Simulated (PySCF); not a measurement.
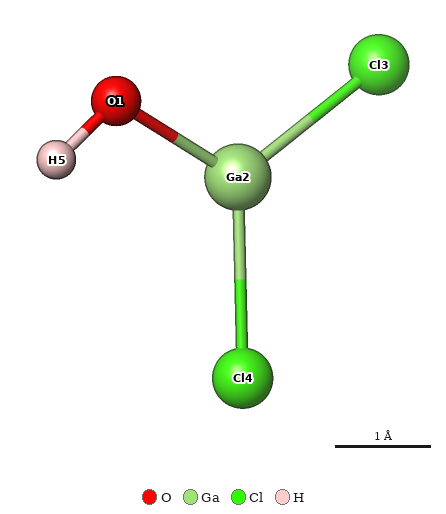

Fig. 1: The structure (ball-and-stick view, seen at a tilt; atoms are numbered from 1 in the order of the input). Sticks mark near contacts.

# GaHCl₂O: excited-state calculation

System: GaHCl₂O, SMILES [OH][Ga]([Cl])[Cl].
Method: ADC(2)/6-31G*, RHF (PySCF 2.14.0).

The run did not end well. The geometry comes from this level: PBE0-D4/def2-TZVP.

Input (input.py):
```python
from pyscf import gto, adc

mol = gto.M(
    atom='''
O        0.254500       1.354600       0.245900
Ga       0.118500      -0.394500       0.056800
Cl       1.500000      -1.634900       1.057700
Cl      -1.407900      -1.236300      -1.155800
H       -0.415200       1.837400      -0.246000
''',
    basis='6-31g*',
    spin=0,
    charge=0,
    verbose=4,
    max_memory=40,
)

mf = mol.RHF()
mf.conv_tol = 1e-08
mf.max_cycle = 60
mf.direct_scf_tol = 0.0001
mf.kernel()

myadc = adc.ADC(mf, frozen=20)
myadc.method = 'adc(2)'

myadc.method_type = 'ee'
e, vec, osc, x = myadc.kernel(nroots=3)

roots = e * 27.211386
print('root  energy (eV)  strength')
for i, (w, f) in enumerate(zip(roots, osc), 1):
    print('%3d %10.4f %10.5f' % (i, w, f))
```

Command:
```bash
OMP_NUM_THREADS=1 python input.py
```

Output:
```
PySCF version 2.14.0

[INPUT] num. atoms = 5
[INPUT] num. electrons = 74
[INPUT] charge = 0
[INPUT] spin (= nelec alpha-beta = 2S) = 0
[INPUT] symmetry False subgroup None
[INPUT] Mole.unit = angstrom
[INPUT] Symbol           X                Y                Z      unit          X                Y                Z       unit  Magmom
[INPUT]  1 O      0.254500000000   1.354600000000   0.245900000000 AA    0.480935298702   2.559823008336   0.464683654031 Bohr   0.0
[INPUT]  2 Ga     0.118500000000  -0.394500000000   0.056800000000 AA    0.223932545761  -0.745496956141   0.107336443875 Bohr   0.0
[INPUT]  3 Cl     1.500000000000  -1.634900000000   1.057700000000 AA    2.834589186848  -3.089513241051   1.998763321952 Bohr   0.0
[INPUT]  4 Cl    -1.407900000000  -1.236300000000  -1.155800000000 AA   -2.660545410775  -2.336268407800  -2.184145454772 Bohr   0.0
[INPUT]  5 H     -0.415200000000   1.837400000000  -0.246000000000 AA   -0.784614286919   3.472182781276  -0.464872626643 Bohr   0.0

nuclear repulsion = 438.684256422529
number of shells = 36
number of NR pGTOs = 228
number of NR cGTOs = 84
basis = 6-31g*
ecp = {}

******** <class 'pyscf.scf.hf.RHF'> ********
method = RHF
initial guess = minao
damping factor = 0
level_shift factor = 0
DIIS = <class 'pyscf.scf.diis.CDIIS'>
diis_start_cycle = 1
diis_space = 8
diis_damp = 0
SCF conv_tol = 1e-08
SCF conv_tol_grad = None
SCF max_cycles = 60
direct_scf = True
direct_scf_tol = 0.0001
Set gradient conv threshold to 0.0001
Initial guess from minao.
init E= -2917.1694769264
  HOMO = -0.450182137688665  LUMO = -0.0418100295838975  gap/eV = 11.11237
cycle= 1 E= -2917.42530962264  delta_E= -0.256  |g|= 0.62  |ddm|= 2.49
  HOMO = -0.443564378969362  LUMO = 0.0388807822063262  gap/eV = 13.12800
cycle= 2 E= -2917.48726401011  delta_E= -0.062  |g|= 0.422  |ddm|= 0.965
  HOMO = -0.468355888642003  LUMO = 0.053509327145409  gap/eV = 14.20068
cycle= 3 E= -2917.51808336284  delta_E= -0.0308  |g|= 0.0468  |ddm|= 0.314
  HOMO = -0.471953360562963  LUMO = 0.0589744688427261  gap/eV = 14.44728
cycle= 4 E= -2917.52132564307  delta_E= -0.00324  |g|= 0.0155  |ddm|= 0.061
  HOMO = -0.470843062046093  LUMO = 0.0591594412178251  gap/eV = 14.42210
cycle= 5 E= -2917.52133999446  delta_E= -1.44e-05  |g|= 0.015  |ddm|= 0.0266
  HOMO = -0.470791068293094  LUMO = 0.0590841442894932  gap/eV = 14.41864
cycle= 6 E= -2917.52478130586  delta_E= -0.00344  |g|= 0.00922  |ddm|= 0.0157
  HOMO = -0.470761030180578  LUMO = 0.0599062610449521  gap/eV = 14.44019
cycle= 7 E= -2917.525851631  delta_E= -0.00107  |g|= 0.0159  |ddm|= 0.0101
  HOMO = -0.470761235575445  LUMO = 0.0598434218308421  gap/eV = 14.43849
cycle= 8 E= -2917.51837618765  delta_E= 0.00748  |g|= 0.0146  |ddm|= 0.00233
  HOMO = -0.470702372961723  LUMO = 0.059911177740708  gap/eV = 14.43873
cycle= 9 E= -2917.51871969352  delta_E= -0.000344  |g|= 0.014  |ddm|= 0.0016
  HOMO = -0.470673502588809  LUMO = 0.059959055873958  gap/eV = 14.43925
cycle= 10 E= -2917.52085819075  delta_E= -0.00214  |g|= 0.014  |ddm|= 0.00361
  HOMO = -0.470502175207751  LUMO = 0.0606723482166389  gap/eV = 14.45400
[... cycles 11 to 50 left out ...]
cycle= 51 E= -2917.55905352198  delta_E= 0.00216  |g|= 0.0189  |ddm|= 0.0112
  HOMO = -0.471180062127622  LUMO = 0.0630846958320364  gap/eV = 14.53808
cycle= 52 E= -2917.55512786617  delta_E= 0.00393  |g|= 0.0182  |ddm|= 0.0123
  HOMO = -0.471080501999921  LUMO = 0.0633768806097041  gap/eV = 14.54333
cycle= 53 E= -2917.5668731504  delta_E= -0.0117  |g|= 0.019  |ddm|= 0.00522
  HOMO = -0.471133051600968  LUMO = 0.0622770046012326  gap/eV = 14.51483
cycle= 54 E= -2917.56682424526  delta_E= 4.89e-05  |g|= 0.0226  |ddm|= 0.0104
  HOMO = -0.471141772961641  LUMO = 0.0623211420060614  gap/eV = 14.51627
cycle= 55 E= -2917.56239131638  delta_E= 0.00443  |g|= 0.0234  |ddm|= 0.00489
  HOMO = -0.471267752956889  LUMO = 0.0608691495775533  gap/eV = 14.48018
cycle= 56 E= -2917.57318978257  delta_E= -0.0108  |g|= 0.0267  |ddm|= 0.0399
  HOMO = -0.47131770580319  LUMO = 0.0608559558724147  gap/eV = 14.48118
cycle= 57 E= -2917.5744518491  delta_E= -0.00126  |g|= 0.0243  |ddm|= 0.0245
  HOMO = -0.471564290214785  LUMO = 0.0600749478707661  gap/eV = 14.46664
cycle= 58 E= -2917.57168902342  delta_E= 0.00276  |g|= 0.0241  |ddm|= 0.0105
  HOMO = -0.471445631459008  LUMO = 0.05847224212827  gap/eV = 14.41980
cycle= 59 E= -2917.56894054695  delta_E= 0.00275  |g|= 0.0244  |ddm|= 0.0323
  HOMO = -0.471380236935096  LUMO = 0.0587272079070917  gap/eV = 14.42496
cycle= 60 E= -2917.5619205341  delta_E= 0.00702  |g|= 0.0245  |ddm|= 0.0248
```

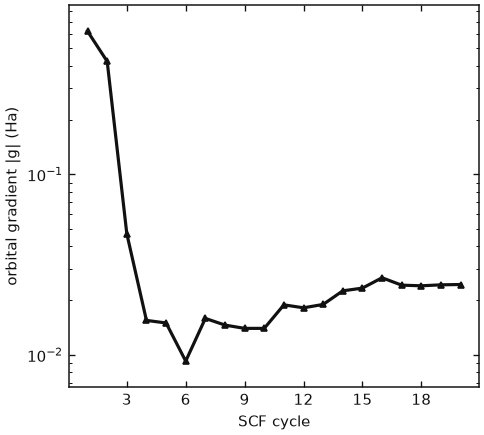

Fig. 2: Convergence of the self-consistent field: orbital gradient |g| against the SCF cycle. All cycles printed in the log are drawn one after another.

```
SCF not converged.
SCF energy = -2917.5619205341

******** <class 'pyscf.adc.radc.RADC'> ********
******** ADC Orbital Information ********
Number of Frozen Occupied Orbitals: 20
Number of Frozen Virtual Orbitals: 0
Number of Active Occupied Orbitals: 17
Number of Active Virtual Orbitals: 47
*****************************************
Reference correlation energy (doubles): -0.67041420
MP2 correlation energy of reference state (a.u.) = -0.67041420

******** <class 'pyscf.adc.radc_ee.RADCEE'> ********
max_space = 12
max_cycle = 50
conv_tol = 1e-08

*************************************************************
        ADC calculation summary (singlet states only)
*************************************************************
adc(2) root 0  |  Energy (Eh) =   0.2418765055  |  Energy (eV) =   6.58179496  |  Osc. strength = 0.01346094  |  conv = True
adc(2) root 1  |  Energy (Eh) =   0.2615765786  |  Energy (eV) =   7.11786125  |  Osc. strength = 0.01623694  |  conv = True
adc(2) root 2  |  Energy (Eh) =   0.2675650790  |  Energy (eV) =   7.28081665  |  Osc. strength = 0.05124212  |  conv = False

WARN: Davidson iterations for 1 root(s) did not converge!!!

root  energy (eV)  strength
  1     6.5818    0.01346
  2     7.1179    0.01624
  3     7.2808    0.05124
```

What the run reported:

```json
{"quantity": "outcome", "value": "not converged"}
{"quantity": "SCF energy", "value": "−2917.561921 hartree"}
{"quantity": "correlation energy", "value": "−0.670414 hartree"}
{"quantity": "basis functions", "value": "84"}
{"quantity": "HOMO of the SCF reference", "value": "−12.83 eV"}
{"quantity": "LUMO of the SCF reference", "value": "1.60 eV"}
{"quantity": "lowest excitation", "value": "6.58 eV"}
{"quantity": "hardware", "value": "1 thread of Arm Neoverse V1, 24 GiB of memory available, shared host"}
{"quantity": "wall time", "value": "2.8 min"}
{"quantity": "peak memory", "value": "0.3 GiB"}
```

What went wrong:

The run did not converge. Its last values are not results. The SCF reached its limit of 60 cycles.
